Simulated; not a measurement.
## Electronic structure of CHCl2Si (SMILES Cl/C=[Si-]/Cl) (charge −1) in real space

Input

```
crystal:
  periodic: [false, false, false]
  atoms:
    - {symbol: C, position_ang: [-0.567847, -0.089861, -0.185343]}
    - {symbol: Cl, position_ang: [2.261359, 0.773036, -0.827417]}
    - {symbol: Cl, position_ang: [-2.122765, -0.655037, 0.536133]}
    - {symbol: Si, position_ang: [0.888623, 0.027457, 0.812775]}
    - {symbol: H, position_ang: [-0.726189, 0.132184, -1.247279]}
basis:
  gaussian:
    orbitals: def2-TZVPD
total_charge: -1
hamiltonian:
  xc: {name: PBE0}
output:
  forces: true
  orbitals: {seedname: orbitals}
```

Launched as:

```sh
dft run input.yaml --threads 1 --pin off --max-ram 2610MiB --events-out events.jsonl --progress --plain --runs-dir runs
```

Geometry: r2SCAN-D4/def2-SVPD.

These are results of an electronic-structure code, isolated molecule in a Gaussian basis; Kohn-Sham density functional theory, functional PBE0, not measurements.

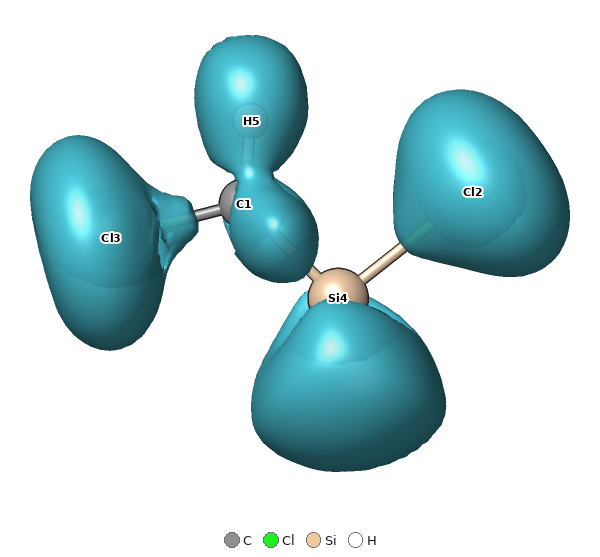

Figure 1. Isosurface of the ELF at 0.75 (cyan), seen across its widest extent. Only the valence region is drawn (cores and ρ < 0.01 e/Å³ removed).

**Where are the electrons localised?**

The surface consists of two regions on Cl in which the atom's valence shell and bonds are merged, one lobe on Si, pointing away from the bonds (lone pairs) and one joined region spread over several atoms (C, H, Si), in which their bonds and any lone pairs are merged. Profiles from the grid: C–Si (1.77 Å): the ELF peaks at about 0.95 between the atoms (a covalent bond). C–Cl (1.80 Å): the ELF peaks at about 0.85 between the atoms (a shared electron pair).

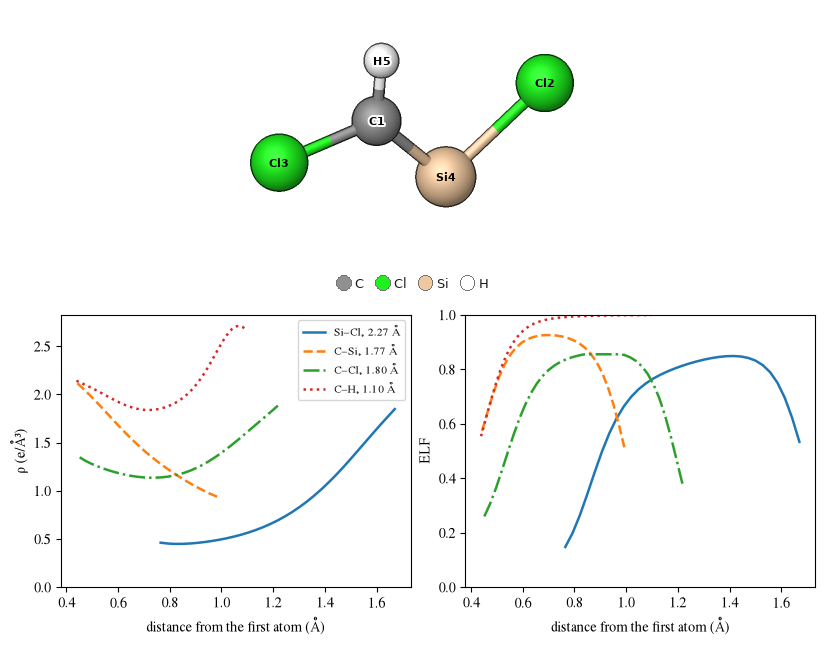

Figure 2. Total electron density and electron localisation function along straight lines between neighbouring atoms. The curves leave out the atomic cores. The structure is drawn too.

**What can be read from the curves?**

Si–Cl (2.27 Å): the density is about 0.59 e/Å³ at the midpoint, with its minimum of 0.45 e/Å³ about 0.8 Å from Si; the ELF peaks at about 0.85 between the atoms, as expected for a polar covalent bond.
C–Si (1.77 Å): ρ is about 1.1 e/Å³ halfway; the ELF peaks at about 0.95 between the atoms (a covalent bond).
C–Cl (1.80 Å): ρ at the midpoint is about 1.2 e/Å³; the ELF peaks at about 0.85 between the atoms; a covalent bond.
C–H (1.10 Å): the density is about 2 e/Å³ at the midpoint; the ELF climbs to about 1 towards the hydrogen, as it does in any bond to H: a covalent bond by its length.

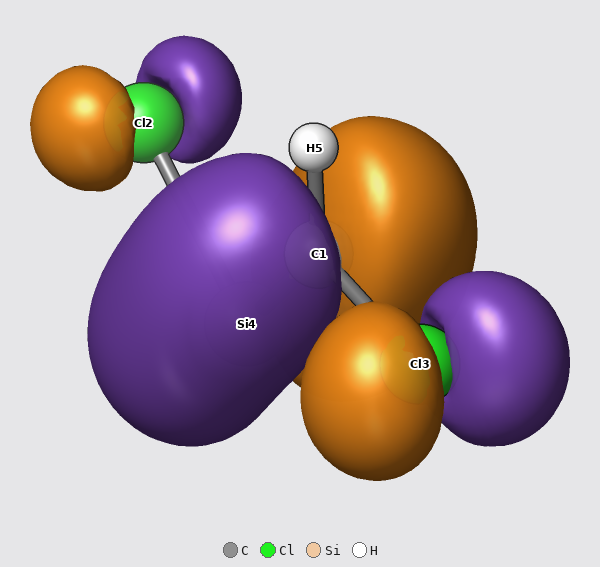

Figure 3. The HOMO at ±0.1 Å⁻³ᐟ² (orange and purple are the two phases), seen at an oblique angle.

**Where does this orbital lie, and at what energy?**

It lies mainly on C1 (about 40 %), Si4 (about 30 %), Cl3 (about 20 %) and Cl2 (about 5 %); it changes sign across the molecular plane (π type); π-bonding across C1–Si4; π-antibonding (a node) across C1–Cl3. Its energy is −1.14 eV.

The run behind this (5 atoms in its input) took 6.3 s of wall time on one thread of Intel Xeon 6975P-C (Granite Rapids). The host was shared, so the time is rough. The program was a development build.
